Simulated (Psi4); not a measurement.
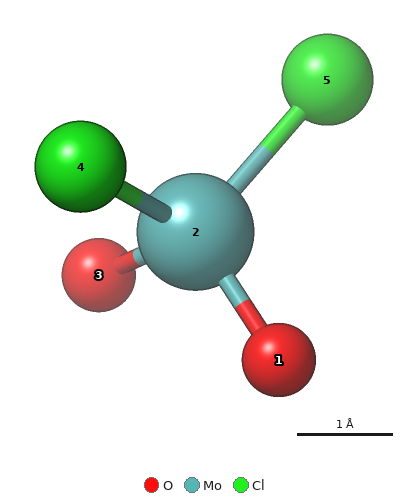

Fig. 1: The structure (ball-and-stick view, seen at a tilt; atoms are numbered from 1 in the order of the input). Sticks mark near contacts. Bond lengths as drawn: Cl–Mo 2.24 Å and Mo–O 1.66 Å.

**Single-point calculation, with input and output: MoCl₂O₂ (charge +1)**

MoCl₂O₂, charge +1, multiplicity 2, computed with MP3/def2-SVP, UHF (Psi4 1.11).

The run did not end well. The geometry is that of the parent species in another charge or spin state. The geometry comes from this level: PBE0-D4/def2-TZVP.

**Output**
```
=> Loading Basis Set <=

    Name: DEF2-SVP
    Role: ORBITAL
    Keyword: BASIS

    !!!  WARNING: ECP capability is in beta. Please check occupations closely.  !!!

         ---------------------------------------------------------
                                   SCF
                              UHF Reference
                        1 Threads,   2098 MiB Core
         ---------------------------------------------------------

  ==> Geometry <==

    Molecular point group: c1
    Full point group: C1

    Geometry (in Angstrom), charge = 1, multiplicity = 2:

       Center              X                  Y                   Z               Mass
    ------------   -----------------  -----------------  -----------------  -----------------
         O            0.271336173461    -0.294816759304     1.800898253116    15.994914619570
         MO           0.177936173461    -0.162646759304     0.145798253116    97.905404820000
         O            1.337576173461    -1.175456759304    -0.482701746884    15.994914619570
         CL          -1.849643826539    -0.821586759304    -0.546831746884    34.968852682000
         CL           0.615536173461     1.949473240696    -0.464321746884    34.968852682000

  Running in c1 symmetry.

  Rotational constants: A =      0.09191  B =      0.05664  C =      0.04593 [cm^-1]
  Rotational constants: A =   2755.52166  B =   1697.99687  C =   1376.90794 [MHz]
  Nuclear repulsion =  327.309723448332477

  Charge       = 1
  Multiplicity = 2
  Electrons    = 63
  Nalpha       = 32
  Nbeta        = 31

  ==> Algorithm <==

  SCF Algorithm Type is PK.
  DIIS enabled.
  MOM disabled.
  Fractional occupation disabled.
  Guess Type is SAD.
  Energy threshold   = 1.00e-09
  Density threshold  = 1.00e-08
  Integral threshold = 1.00e-12

  ==> Primary Basis <==

  Basis Set: DEF2-SVP
    Blend: DEF2-SVP
    Number of shells: 39
    Number of basis functions: 95
    Number of Cartesian functions: 104
    Spherical Harmonics?: true
    Max angular momentum: 3

  Core potential: DEF2-SVP
    Number of shells: 4
    Number of ECP primitives: 14
    Number of ECP core electrons: 28
    Max angular momentum: 3

  ==> Integral Setup <==

  Using in-core PK algorithm.
   Calculation information:
      Number of atoms:                   5
      Number of AO shells:              39
      Number of primitives:             79
      Number of atomic orbitals:       104
      Number of basis functions:        95

      Integral cutoff                 1.00e-12
      Number of threads:                 1

  Performing in-core PK
  Using 20798160 doubles for integral storage.
  We computed 247356 shell quartets total.
  Whereas there are 304590 unique shell quartets.

  ==> DiskJK: Disk-Based J/K Matrices <==

    J tasked:                  Yes
    K tasked:                  Yes
    wK tasked:                  No
    Memory [MiB]:             1573
    Schwarz Cutoff:          1E-12

  Minimum eigenvalue in the overlap matrix is 1.2776056030E-02.
  Reciprocal condition number of the overlap matrix is 3.2155617183E-03.
    Using symmetric orthogonalization.

  ==> Pre-Iterations <==

  SCF Guess: Superposition of Atomic Densities via on-the-fly atomic UHF (no occupation information).

   -------------------------
    Irrep   Nso     Nmo
   -------------------------
     A         95      95
   -------------------------
    Total      95      95
   -------------------------

  ==> Iterations <==

                        Total Energy        Delta E     RMS |[F,P]|

   @UHF iter SAD: -1134.60962796553144   -1.13461e+03   0.00000e+00
   @UHF iter   1: -1134.70107024171989   -9.14423e-02   1.28412e-02 ADIIS/DIIS
   @UHF iter   2: -1132.13091636956369    2.57015e+00   3.05727e-02 ADIIS/DIIS
   @UHF iter   3: -1135.43011050996097   -3.29919e+00   2.53029e-03 ADIIS/DIIS
   @UHF iter   4: -1135.45981654521370   -2.97060e-02   6.36844e-04 ADIIS/DIIS
   @UHF iter   5: -1135.46450199493893   -4.68545e-03   4.22606e-04 ADIIS/DIIS
   @UHF iter   6: -1135.46713496063239   -2.63297e-03   2.60826e-04 ADIIS/DIIS
   @UHF iter   7: -1135.46838197735678   -1.24702e-03   1.77575e-04 ADIIS/DIIS
   @UHF iter   8: -1135.46945684815796   -1.07487e-03   1.21758e-04 ADIIS/DIIS
   @UHF iter   9: -1135.47017085551124   -7.14007e-04   1.20751e-04 ADIIS/DIIS
[... 81 lines of further cycles ...]
   @UHF iter  91: -1135.46721136896872    6.22322e-10   3.48467e-07 DIIS
   @UHF iter  92: -1135.46721136882411    1.44610e-10   3.49400e-07 DIIS
   @UHF iter  93: -1135.46721136639621    2.42790e-09   3.47436e-07 DIIS
   @UHF iter  94: -1135.46721136591441    4.81805e-10   3.45567e-07 DIIS
   @UHF iter  95: -1135.46721136503811    8.76298e-10   3.39806e-07 DIIS
   @UHF iter  96: -1135.46721135641656    8.62156e-09   3.11739e-07 DIIS
   @UHF iter  97: -1135.46721133549204    2.09245e-08   2.35521e-07 DIIS
   @UHF iter  98: -1135.46721133518804    3.03999e-10   2.15151e-07 DIIS
   @UHF iter  99: -1135.46721133711367   -1.92563e-09   2.03942e-07 DIIS
   @UHF iter 100: -1135.46721133705000    6.36646e-11   1.93871e-07 DIIS

PsiException: Could not converge SCF iterations in 100 iterations.

  Failed to converge.
```

This output came from the following input.

**Input (cl2moo2_ase.py)**
```python
import numpy as np
from ase.calculators.psi4 import Psi4
from ase.io import read

mol = read('cl2moo2.xyz')
calc = Psi4(atoms=mol, method='mp3', basis='def2-SVP', memory='2200MB', num_threads=1, charge=1, multiplicity=2, label='psi4-calc', reference='uhf')
calc.psi4.set_options({'puream': True, 'e_convergence': 1e-09, 'd_convergence': 1e-08, 'scf_type': 'pk', 'num_frozen_docc': 12, 'maxiter': 100, 'mp_type': 'conv'})
mol.calc = calc

print(f'energy: {mol.get_potential_energy():.6f} eV')
```

**File cl2moo2.xyz**
```
5
Cl2MoO2
O      0.160790    -0.193810     1.710330
Mo     0.067390    -0.061640     0.055230
O      1.227030    -1.074450    -0.573270
Cl    -1.960190    -0.720580    -0.637400
Cl     0.504990     2.050480    -0.554890
```

Launched with:
```bash
python cl2moo2_ase.py
```

**What the run reported**

```csv
quantity,value
outcome,not converged
hardware,"1 thread of Intel Xeon @ 2.50GHz (Skylake/Cascade Lake), 189 GiB of memory available, shared host"
wall time,22 s
peak memory,0.36 GiB
```

The run did not converge: “psi4.driver.p4util.exceptions.SCFConvergenceError: Could not converge SCF iterations in 100 iterations.” Its last values are not results.
